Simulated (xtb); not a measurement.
# CH8ClPSi2 (SMILES C[SiH](Cl)[SiH2]P): GFN1-xTB

What is the energy change on altering one bond length of CH8ClPSi2 at GFN1-xTB? 

The results are computed with xtb 6.7.1.

17 further runs of the same task are left out: 17 set aside as unsound or not needed.

**1. The molecule**

CH8ClPSi2: 13 atoms, total charge 0, spin state singlet. As SMILES, `C[SiH](Cl)[SiH2]P`. Geometry: relaxed at GFN2-xTB. This is one conformer, not always the lowest.

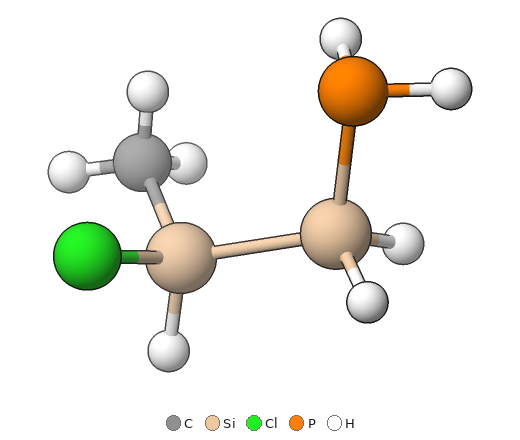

Viewed from a chosen angle; carbon grey, silicon light orange, chlorine green, phosphorus orange, hydrogen white.

**2. Energy and gradient at GFN1-xTB**

File .CHRG:

```
0
```

File .UHF:

```
0
```

File coord:

```
$coord
     -2.644633916891     -2.024860439798      1.941674695792  c
      0.788129177536     -2.288741795841      0.892952285669  si
      2.981420906822     -1.989881609231      4.028159104514  cl
      1.843408937311      0.792059807876     -2.068777674934  si
      1.217304877700      4.715471393301     -0.566880042865  p
     -3.926189482829     -2.320904934482      0.366210025691  h
     -3.039756752289     -0.165917953742      2.725249633368  h
     -3.104555461103     -3.409746230230      3.387541948265  h
      1.207270431978     -4.858731530809     -0.060886975735  h
      4.510908540310      0.767342190166     -2.834740365029  h
      0.390663081744      0.394631506606     -4.409222377544  h
      1.166792498389      5.863064274264     -2.914637985578  h
     -1.390781735941      4.526196424659     -0.486661168875  h
$end
```

The run is started by

```console
$ xtb --json --grad --gfn 1 -- coord | tee run.log
```

What it wrote:

```text
* xtb version 6.7.1
[...]
          :  # basis functions                  60          :
[...]
          :  # electrons                        32          :
[...]
          :  Hamiltonian                  GFN1-xTB          :
[...]
          :  net charge                          0          :
          :  unpaired electrons                  0          :
[...]
   *** convergence criteria satisfied after 11 iterations ***
[...]
         ::                     SUMMARY                     ::
         :::::::::::::::::::::::::::::::::::::::::::::::::::::
         :: total energy             -17.094976556313 Eh    ::
         :: gradient norm              0.025189737396 Eh/a0 ::
         :: HOMO-LUMO gap              4.277300683575 eV    ::
         ::.................................................::
         :: SCC energy               -17.227550749946 Eh    ::
         :: -> electrostatic           0.004583296955 Eh    ::
         :: repulsion energy           0.138974143048 Eh    ::
         :: dispersion energy         -0.006399949415 Eh    ::
         :: halogen bond corr.         0.000000000000 Eh    ::
         :: add. restraining           0.000000000000 Eh    ::
         :: total charge               0.000000000000 e     ::
         :::::::::::::::::::::::::::::::::::::::::::::::::::::
[...]
        16        2.0000           -0.3970150             -10.8033 (HOMO)
        17                         -0.2398271              -6.5260 (LUMO)
[...]
     #   Z sym  total        # sym  WBO       # sym  WBO       # sym  WBO
 ---------------------------------------------------------------------------
     1   6 c    3.951 --     2 si   1.033     6 h    0.946     7 h    0.939
                             8 h    0.939
     2  14 si   4.584 --     3 cl   1.391     1 c    1.033     4 si   0.967
                             9 h    0.909
     3  17 cl   1.483 --     2 si   1.391
     4  14 si   4.276 --     5 p    1.201     2 si   0.967    10 h    0.912
                            11 h    0.910
     5  15 p    3.168 --     4 si   1.201    12 h    0.928    13 h    0.926
     6   1 h    0.998 --     1 c    0.946
     7   1 h    0.999 --     1 c    0.939
     8   1 h    0.998 --     1 c    0.939
     9   1 h    0.991 --     2 si   0.909
    10   1 h    0.988 --     4 si   0.912
[...]
          | TOTAL ENERGY              -17.094976556313 Eh   |
          | GRADIENT NORM               0.025189737396 Eh/α |
          | HOMO-LUMO GAP               4.277300683575 eV   |
           -------------------------------------------------
[...]
```

Standard error:

```text
normal termination of xtb
```

Wall time 0.058 s (1 thread of Intel Xeon Platinum 8259CL at 2.50GHz (Skylake/Cascade Lake), shared host).

**3. The distorted shape, same level**

File input.inp:

```
$chrg 0
$spin 0
$end
```

File geom.xyz:

```xyz
13
CH8ClPSi2
C     -1.67193400    -1.05056600     1.11072600
Si     0.41706000    -1.21115000     0.47253000
Cl     1.57770000    -1.05300000     2.13161000
Si     0.97549000     0.41914000    -1.09475000
P      0.64417000     2.49532000    -0.29998000
H     -2.35010400    -1.20722600     0.27702600
H     -1.88102400    -0.06685600     1.52537600
H     -1.91531400    -1.78341600     1.87584600
H      0.63886000    -2.57113000    -0.03222000
H      2.38707000     0.40606000    -1.50008000
H      0.20673000     0.20883000    -2.33326000
H      0.61744000     3.10260000    -1.54236000
H     -0.73597000     2.39516000    -0.25753000
```

The run is started by

```console
$ xtb geom.xyz --json --gfn 1 --grad -I input.inp > run.log 2> xtb.err
```

What it wrote:

```text
* xtb version 6.7.1
[...]
          :  # basis functions                  60          :
[...]
          :  # electrons                        32          :
[...]
          :  Hamiltonian                  GFN1-xTB          :
[...]
          :  net charge                          0          :
          :  unpaired electrons                  0          :
[...]
   *** convergence criteria satisfied after 11 iterations ***
[...]
         ::                     SUMMARY                     ::
         :::::::::::::::::::::::::::::::::::::::::::::::::::::
         :: total energy             -17.080943965448 Eh    ::
         :: gradient norm              0.062304541210 Eh/a0 ::
         :: HOMO-LUMO gap              3.985138309258 eV    ::
         ::.................................................::
         :: SCC energy               -17.204128904006 Eh    ::
         :: -> electrostatic           0.005105347166 Eh    ::
         :: repulsion energy           0.129465301070 Eh    ::
         :: dispersion energy         -0.006280362512 Eh    ::
         :: halogen bond corr.         0.000000000000 Eh    ::
         :: add. restraining           0.000000000000 Eh    ::
         :: total charge               0.000000000000 e     ::
         :::::::::::::::::::::::::::::::::::::::::::::::::::::
[...]
        16        2.0000           -0.3974284             -10.8146 (HOMO)
        17                         -0.2509772              -6.8294 (LUMO)
[...]
     #   Z sym  total        # sym  WBO       # sym  WBO       # sym  WBO
 ---------------------------------------------------------------------------
     1   6 C    3.957 --     6 H    0.967     7 H    0.962     8 H    0.961
                             2 Si   0.947
     2  14 Si   4.465 --     3 Cl   1.414     4 Si   0.963     1 C    0.947
                             9 H    0.905
     3  17 Cl   1.510 --     2 Si   1.414
     4  14 Si   4.286 --     5 P    1.202     2 Si   0.963    11 H    0.910
                            10 H    0.909
     5  15 P    3.168 --     4 Si   1.202    12 H    0.927    13 H    0.926
     6   1 H    1.001 --     1 C    0.967
     7   1 H    1.002 --     1 C    0.962
     8   1 H    1.001 --     1 C    0.961
     9   1 H    0.994 --     2 Si   0.905
    10   1 H    0.989 --     4 Si   0.909
[...]
          | TOTAL ENERGY              -17.080943965448 Eh   |
          | GRADIENT NORM               0.062304541210 Eh/α |
          | HOMO-LUMO GAP               3.985138309258 eV   |
           -------------------------------------------------
[...]
```

Standard error:

```text
normal termination of xtb
```

Run time: 0.058 s. Hardware: 1 thread of Intel Xeon Platinum 8259CL at 2.50GHz (Skylake/Cascade Lake), shared host.

**4. Outcome**

At GFN1-xTB:

| quantity | value |
| --- | --- |
| first shape: total energy | -17.09498 Eh |
| first shape: dipole moment | 2.55 D |
| first shape: HOMO energy | -10.80 eV |
| first shape: LUMO energy | -6.53 eV |
| first shape: HOMO–LUMO gap | 4.28 eV |
| first shape: dispersion energy | -16.80 kJ/mol |
| first shape: largest force on an atom | 0.626 eV/Å |
| distorted shape: total energy | -17.08094 Eh |
| distorted shape: dipole moment | 1.83 D |
| distorted shape: HOMO energy | -10.81 eV |
| distorted shape: LUMO energy | -6.83 eV |
| distorted shape: HOMO–LUMO gap | 3.99 eV |
| distorted shape: dispersion energy | -16.49 kJ/mol |
| distorted shape: largest force on an atom | 2.320 eV/Å |
| energy change with the C1–Si2 bond stretched from 1.905 to 2.190 Å | 0.382 eV |

What this shows: With the C1–Si2 bond stretched from 1.905 to 2.190 Å the energy rises by 0.38 eV (8.8 kcal/mol). The first shape isn't relaxed at this level, so the change isn't measured from a minimum. The largest force (first shape) is 0.63 eV/Å: the shape isn't a stationary point for this species at this level. Mulliken charges (first shape) run from -0.20 on C1 to +0.22 on Si2.
